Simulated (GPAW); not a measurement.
# Charge redistribution in RbBr

RbBr in the cubic space group Fm3̄m, with a = 7.010 Å. The map shows the electron density less that of free, spherical, neutral atoms set at the same places, in a plane through a Rb atom and its nearest Br neighbour. It comes from a PBE density from GPAW (a 450 eV cutoff and 5 × 5 × 5 k-points). The geometry is the one relaxed with PBE. Red marks more electrons than in the free atoms, blue fewer; grey discs hide the 0.65 Å about each nucleus in or near the plane.

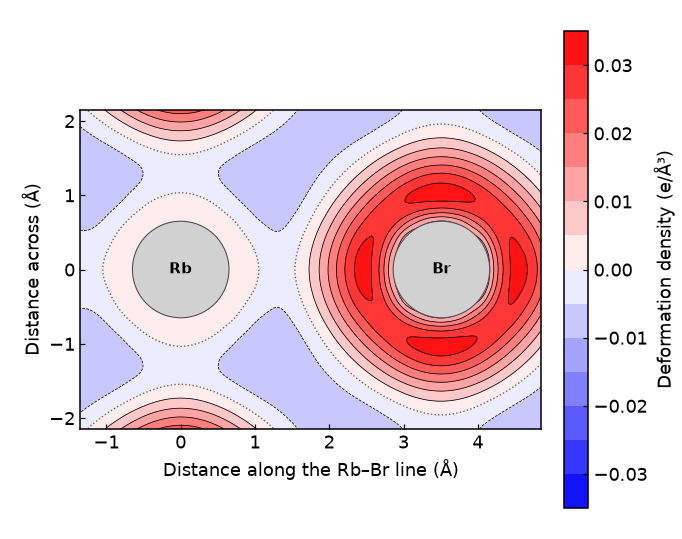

Rb and Br are 3.50 Å apart. Along the line between them the deformation density peaks 1.02 Å from Br, at 0.034 e/Å³; halfway it is 0.006 e/Å³. With so little density gathered halfway the bonding is mostly ionic. Counted over the region closer to an atom than to any other, the charges are Br −0.28 e and Rb +0.28 e (positive where electrons were lost). Charges counted in this way are much smaller than oxidation numbers.

Unless a measurement is named, the values are calculated.

Run time: 8.9 s on 4 MPI ranks of Arm Neoverse N1, shared host (GPAW, SCF and density, PBE, RbBr, 2 atoms, k-mesh 5×5×5, cutoff 450 eV).
